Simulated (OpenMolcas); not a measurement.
AlBH3Cl: excited-state calculation (part 1 of 3)

- system: AlBH3Cl
- method: NEVPT2/ANO-R1, sfX2C (OpenMolcas 26.06)

A bond length was changed on purpose from its optimised value.

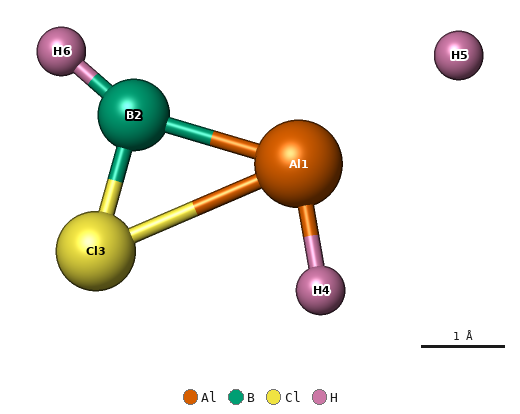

Fig. 1: The structure (ball-and-stick view, seen on its broad side; atoms are numbered from 1 in the order of the input). Sticks mark near contacts.

Input
```
&GATEWAY
  Coord
  6
  angstrom
  Al      -0.331072      -0.239555      -0.407958
  B        1.174528      -0.753495       0.951252
  Cl       1.044838      -2.371615       0.416302
  H       -0.908972      -1.388045      -1.296228
  H       -1.313070       1.840000      -0.801600
  H        1.970398      -0.553175       1.794282
  Basis=ANO-R1
  Group=NoSym
  RICD

&SEWARD

&RASSCF
  FileOrb=$CurrDir/step2.RasOrb
  Spin=1
  Nactel=2 0 0
  Inactive=18
  Ras2=3
  CIRoot=2 2 1
  OrbListing=Few

&CASPT2
  PC-NEVPT2
  Multistate=all
```

Run on 1 thread of Arm Neoverse V1, 24 GiB of memory available, shared host.

Command:
```bash
export MOLCAS_MEM=1860
pymolcas step18.inp > step18.log
```

What the program printed
```
--- Start Module: gateway ---

                                              &GATEWAY

                       available to each process: 1.9 GB of memory, 1 thread

++    Symmetry information:
      ---------------------

                    Character Table for C1

                             E
                    a        1  x, y, xy, Rz, z, xz, Ry, yz, Rx, I
--

++    Basis set information:
      ----------------------

      Basis set label: AL.ANO-R...4S3P1D.

      Electronic valence basis set:
      ------------------
      Associated Effective Charge  13.000000 au
      Associated Actual Charge     13.000000 au
      Nuclear Model: Finite nucleus - Gaussian distribution
        Gaussian exponent, Xi/bohr**(-2):  4.43360E+08

      Shell  nPrim  nBasis  Cartesian Spherical Contaminant
         s      16       4        X
         p      11       3        X
         d       7       1                 X

      Basis set label: B.ANO-R...3S2P1D.

      Electronic valence basis set:
      ------------------
      Associated Effective Charge   5.000000 au
      Associated Actual Charge      5.000000 au
      Nuclear Model: Finite nucleus - Gaussian distribution
        Gaussian exponent, Xi/bohr**(-2):  7.11787E+08

      Shell  nPrim  nBasis  Cartesian Spherical Contaminant
         s      12       3        X
         p       7       2        X
         d       3       1                 X

      Basis set label: CL.ANO-R...4S3P1D.

      Electronic valence basis set:
      ------------------
      Associated Effective Charge  17.000000 au
      Associated Actual Charge     17.000000 au
      Nuclear Model: Finite nucleus - Gaussian distribution
        Gaussian exponent, Xi/bohr**(-2):  3.84638E+08

      Shell  nPrim  nBasis  Cartesian Spherical Contaminant
         s      17       4        X
         p      11       3        X
         d       7       1                 X

      Basis set label: H.ANO-R...2S1P.

      Electronic valence basis set:
      ------------------
      Associated Effective Charge   1.000000 au
      Associated Actual Charge      1.000000 au
      Nuclear Model: Finite nucleus - Gaussian distribution
        Gaussian exponent, Xi/bohr**(-2):  2.12482E+09

      Shell  nPrim  nBasis  Cartesian Spherical Contaminant
         s       7       2        X
         p       4       1        X
--

++    Molecular structure info:
      -------------------------

                    ************************************************
                    **** Cartesian Coordinates / bohr, angstrom ****
                    ************************************************

     Center  Label                x              y              z                     x              y              z
        1      AL1             -0.625635      -0.452693      -0.770929             -0.331072      -0.239555      -0.407958
        2      B2               2.219536      -1.423899       1.797606              1.174528      -0.753495       0.951252
        3      CL3              1.974458      -4.481703       0.786697              1.044838      -2.371615       0.416302
        4      H4              -1.717708      -2.623025      -2.449516             -0.908972      -1.388045      -1.296228
        5      H5              -2.481343       3.477096      -1.514804             -1.313070       1.840000      -0.801600
        6      H6               3.723513      -1.045349       3.390702              1.970398      -0.553175       1.794282

                    ***************************************
                    *    InterNuclear Distances / bohr    *
                    ***************************************

               1 AL1           2 B2            3 CL3           4 H4            5 H5            6 H6
    1 AL1      0.000000
    2 B2       3.954189        0.000000
    3 CL3      5.041785        3.229886        0.000000
    4 H4       2.953069        5.914206        5.249747        0.000000
    5 H5       4.409109        7.555798        9.407101        6.218384        0.000000
    6 H6       6.048595        2.223331        4.652801        8.136589        9.111352        0.000000

                    *******************************************
                    *    InterNuclear Distances / angstrom    *
                    *******************************************

               1 AL1           2 B2            3 CL3           4 H4            5 H5            6 H6
    1 AL1      0.000000
    2 B2       2.092467        0.000000
    3 CL3      2.667998        1.709182        0.000000
    4 H4       1.562697        3.129663        2.778047        0.000000
    5 H5       2.333200        3.998356        4.978023        3.290627        0.000000
    6 H6       3.200778        1.176536        2.462156        4.305698        4.821520        0.000000
--

            Nuclear Potential Energy            108.93718217 au

--- Stop Module: gateway /rc=_RC_ALL_IS_WELL_ ---
--- Module gateway spent 1 second ---

--- Start Module: seward ---

                                              &SEWARD

                       available to each process: 1.9 GB of memory, 1 thread

               SEWARD will generate:
                  Multipole Moment integrals up to order  2
                  Kinetic Energy integrals
                  Nuclear Attraction integrals (finite nuclei - Gaussian type)
                  One-Electron Hamiltonian integrals
                  Velocity integrals
                  Relativistic X2C integrals
                  Orbital angular momentum around (  1.0018  -2.4322   0.3411 )
                  Velocity quadrupole around (  1.0018  -2.4322   0.3411 )
                  Atomic mean-field integrals
                  RI decomposed two-electron repulsion integrals stored Cholesky style
                   - acCD auxiliary basis
                   - CD Threshold:   1.00E-04

                   Integrals are discarded if absolute value <: 1.00E-14
                   Integral cutoff threshold is set to       <: 1.00E-16

            Nuclear Potential Energy            108.93718217 au

      Basis set specifications :
      Symmetry species         a
      Basis functions           65

--- Stop Module: seward /rc=_RC_ALL_IS_WELL_ ---
--- Module seward spent 1 second ---

--- Start Module: rasscf ---

                                              &RASSCF

                       available to each process: 1.9 GB of memory, 1 thread

      Header of the ONEINT file:
      --------------------------

      OrdInt status: non-squared

      Cartesian coordinates in angstrom:
      -----------------------------------------------------
      No.  Label        X            Y            Z
      -----------------------------------------------------
       1   AL1       -0.33107200  -0.23955500  -0.40795800
       2   B2         1.17452800  -0.75349500   0.95125200
       3   CL3        1.04483800  -2.37161500   0.41630200
       4   H4        -0.90897200  -1.38804500  -1.29622800
       5   H5        -1.31307000   1.84000000  -0.80160000
       6   H6         1.97039800  -0.55317500   1.79428200
      -----------------------------------------------------
      Nuclear repulsion energy =  108.93718217

++    Wave function specifications:
      -----------------------------

      Number of closed shell electrons          36
      Number of electrons in active shells       2
      Max number of holes in RAS1 space          0
      Max nr of electrons in RAS3 space          0
      Number of inactive orbitals               18
      Number of active orbitals                  3
      Number of secondary orbitals              44
      Spin quantum number                      0.0
      State symmetry                             1
--

++    Orbital specifications:
      -----------------------

      Symmetry species                           1
                                                 a
      Frozen orbitals                            0
      Inactive orbitals                         18
      Active orbitals                            3
      RAS1 orbitals                              0
      RAS2 orbitals                              3
      RAS3 orbitals                              0
      Secondary orbitals                        44
      Deleted orbitals                           0
      Number of basis functions                 65
--

++    CI expansion specifications:
      ----------------------------

      Number of CSFs                             6
      Number of spin combinations                6
      Number of determinants                     9
      Number of root(s) required                 2
      Root chosen for geometry opt.              2
      CI roots used                              1     2
      weights                                0.500 0.500
      highest root included in the CI            2
      max. size of the explicit Hamiltonian      6
--

++    Optimization specifications:
      ----------------------------

      RASSCF algorithm: LK RI/DF
      Maximum number of macro iterations       200
      Maximum number of SX iterations          100
      Threshold for RASSCF energy            1.000E-08
      Threshold for max MO rotation          1.000E-01
      Threshold for max BLB element          1.000E-04
      Level shift parameter                  5.000E-01
      Make Quasi-Newton update
--

      The MO-coefficients are taken from the file:
      step2.RasOrb
      Title: RASSCF average (pseudo-natural) orbitals

      Total molecular charge    0.00

      ************************************************************************************************************************
      *                                            Wave function control section                                             *
      ************************************************************************************************************************

                                         RASSCF iterations: Energy and convergence statistics
                                         ----------------------------------------------------

          iter iter root      energy       change     param      element    value   shift minimum  type update hh:mm:ss
 Nr of preliminary CI iterations:   1
        1   1   15    0  -729.52316666    0.00E+00  -3.11E-02   17  33 1  8.28E-02*  0.28   0.00    SX    NO    0:00:00
        2   1    8    0  -729.54397128   -2.08E-02* -1.87E-02   17  33 1  2.42E-02*  0.27   0.00    SX    NO    0:00:00
        3   1    8    0  -729.54705705   -3.09E-03*  1.79E-02   18  27 1  1.05E-02*  0.26   0.00    SX    NO    0:00:00
        4   1    8    0  -729.54795577   -8.99E-04*  1.69E-02   18  27 1  6.34E-03*  0.26   0.00    SX    NO    0:00:00
        5   1    8    0  -729.54837577   -4.20E-04*  2.26E-02   18  27 1  3.92E-03*  0.26   2.50    LS   YES    0:00:00
        6   1    8    0  -729.54876198   -3.86E-04*  4.82E-02   18  19 1 -3.23E-03*  0.26   2.34    QN   YES    0:00:00
        7   1    9    0  -729.54927695   -5.15E-04*  5.41E-02   18  19 1 -3.82E-03*  0.26   2.50    LS   YES    0:00:00
        8   1   11    0  -729.54974595   -4.69E-04*  2.01E-01*  18  22 1 -7.29E-03*  0.26   2.50    QN   YES    0:00:00
        9   1   50    0  -729.55184827   -2.10E-03*  7.52E-02   19  32 1 -2.76E-02*  0.27   0.98    QN   YES    0:00:00
       10   1   74    0  -729.55233129   -4.83E-04* -9.03E-02   19  32 1 -3.60E-02*  0.27   0.82    QN   YES    0:00:00
       11   1   64    0  -729.55499343   -2.66E-03*  4.45E-02   18  27 1 -3.42E-02*  0.27   1.00    QN   YES    0:00:00
       12   1   52    0  -729.55329980    1.69E-03* -6.38E-02   18  27 1 -3.30E-02*  0.27  -0.50    SX   YES    0:00:00
       13   1   26    0  -729.56155296   -8.25E-03* -1.92E-01*  18  22 1 -2.55E-02*  0.27   2.50    QN   YES    0:00:00
       14   1   15    0  -729.57861422   -1.71E-02*  6.12E-02   19  27 1  2.20E-02*  0.27   1.17    QN   YES    0:00:00
       15   1   14    0  -729.58177536   -3.16E-03* -3.43E-02   19  27 1  9.39E-03*  0.27   1.16    QN   YES    0:00:00
       16   1   11    0  -729.58308946   -1.31E-03* -4.94E-02   20  23 1  6.14E-03*  0.27   1.27    QN   YES    0:00:00
       17   1   11    0  -729.58390470   -8.15E-04* -4.42E-02   19  27 1 -4.96E-03*  0.27   2.02    LS   YES    0:00:00
       18   1   11    0  -729.58419186   -2.87E-04*  2.93E-02   19  27 1 -7.39E-03*  0.27   1.16    QN   YES    0:00:00
       19   1   10    0  -729.58452098   -3.29E-04*  1.81E-02   19  27 1 -3.95E-03*  0.27   1.65    LS   YES    0:00:00
       20   1   10    0  -729.58458165   -6.07E-05* -8.01E-03   19  27 1 -1.81E-03*  0.27   1.05    QN   YES    0:00:00
       21   1    9    0  -729.58464390   -6.22E-05* -6.13E-03   19  32 1 -1.27E-03*  0.27   1.33    QN   YES    0:00:00
       22   1    9    0  -729.58466336   -1.95E-05* -2.62E-03   18  27 1 -7.38E-04*  0.27   1.18    QN   YES    0:00:00
       23   1    8    0  -729.58466631   -2.95E-06* -1.12E-03   19  22 1 -2.66E-04*  0.27   1.32    QN   YES    0:00:00
       24   1    8    0  -729.58466704   -7.27E-07*  8.30E-04   19  22 1 -1.02E-04*  0.27   1.35    QN   YES    0:00:00
       25   1    7    0  -729.58466719   -1.57E-07* -4.78E-04   18  27 1  3.45E-05   0.27   1.31    QN   YES    0:00:00
       26   1    6    0  -729.58466722   -2.92E-08* -2.27E-04   18  27 1  1.20E-05   0.27   1.34    QN   YES    0:00:00
       27   1    6    0  -729.58466723   -5.09E-09  -3.40E-04   19  27 1  9.08E-06   0.27   2.50    LS   YES    0:00:00
      Convergence after 27 iterations
       28   1    6    0  -729.58466722    4.64E-09  -3.40E-04   19  27 1  1.87E-05   0.27   2.50    LS   YES    0:00:00

      ************************************************************************************************************************
                                                      Wave function printout:
                       occupation of active orbitals, and spin coupling of open shells (u,d: Spin up or down)
      ************************************************************************************************************************

      Note: transformation to natural orbitals
      has been made, which may change the order of the CSFs.

      printout of CI-coefficients larger than  0.05 for root  1
      energy=    -729.632858
      conf/sym  111     Coeff  Weight
             1  200  -0.95749 0.91679
             3  u0d   0.22212 0.04934
             6  002   0.18386 0.03381

      printout of CI-coefficients larger than  0.05 for root  2
      energy=    -729.536476
      conf/sym  111     Coeff  Weight
             2  ud0   0.96796 0.93694
             5  0ud   0.25106 0.06303

      Natural orbitals and occupation numbers for root  1
      sym 1:   1.915784   0.000090   0.084125

      Natural orbitals and occupation numbers for root  2
      sym 1:   0.994376   1.005624   0.000000

      ************************************************************************************************************************
      *                                                    Final results                                                     *
      ************************************************************************************************************************

++    Final optimization conditions:
      ------------------------------

      Average CI energy                            -729.58466722
      RASSCF energy for state  2                   -729.53647612
      Super-CI energy                                -0.00000000
      RASSCF energy change                            0.00000000
      Max change in MO coefficients              -4.282E-04
      Max non-diagonal density matrix element    -3.396E-04
      Maximum BLB matrix element                  1.871E-05
      (orbital pair  19,  27 in symmetry   1)
      Norm of electronic gradient            5.812E-02
--

      Final state energy(ies):
      ------------------------

::    RASSCF root number  1 Total energy:   -729.63285832
::    RASSCF root number  2 Total energy:   -729.53647612

++    Molecular orbitals:
      -------------------

      Pseudonatural active orbitals and approximate occupation numbers

      Molecular orbitals for symmetry species 1: a

      Orbital                 1         2         3         4         5         6         7         8         9        10
      Energy          -105.2257  -58.6332  -10.6438   -8.0456   -8.0430   -8.0424   -7.6747   -4.9496   -3.2421   -3.2418
      Occ. No.           2.0000    2.0000    2.0000    2.0000    2.0000    2.0000    2.0000    2.0000    2.0000    2.0000
```

Timing: the OpenMolcas run behind this (6 atoms in its input) needed 7.5 s of wall time on one thread of Arm Neoverse V1. The machine was shared with other jobs.
